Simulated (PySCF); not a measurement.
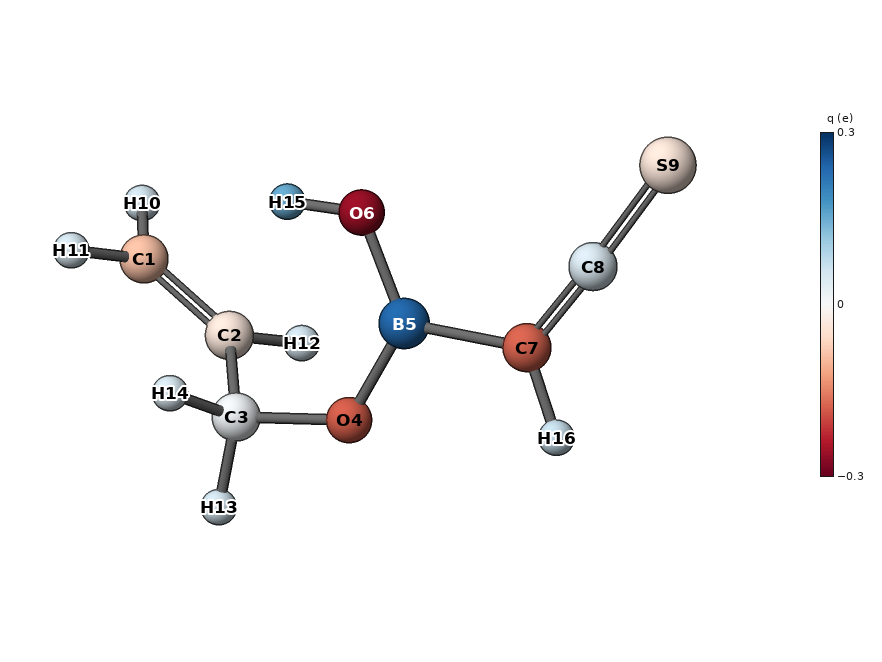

Atoms are coloured by their Hirshfeld charges. The geometry was computed by an optimisation with GFN2-xTB. No frequency run is at hand to confirm it as a minimum. Level of theory: PBE0/pcSseg-1, gas phase (PySCF 2.14.0).

Give the Hirshfeld charges atom by atom.

| atom | value (e) |
| --- | --- |
| C1 | −0.09 |
| C2 | −0.03 |
| C3 | 0.01 |
| O4 | −0.18 |
| B5 | 0.23 |
| O6 | −0.26 |
| C7 | −0.17 |
| C8 | 0.04 |
| S9 | −0.04 |
| H10 | 0.05 |
| H11 | 0.05 |
| H12 | 0.05 |
| H13 | 0.06 |
| H14 | 0.05 |
| H15 | 0.15 |
| H16 | 0.07 |

The geometry is semi-empirical. Around B such bond lengths and angles can be off by a tenth of an ångström or more and by several degrees, and values that hang on the shape move with them.

Cost: the PBE0/pcSseg-1 NMR shielding run behind this (16 atoms in its input) took 35 s (wall time) on one thread of Arm Neoverse V2, with a peak memory of 0.85 GiB. The host was shared with other jobs.
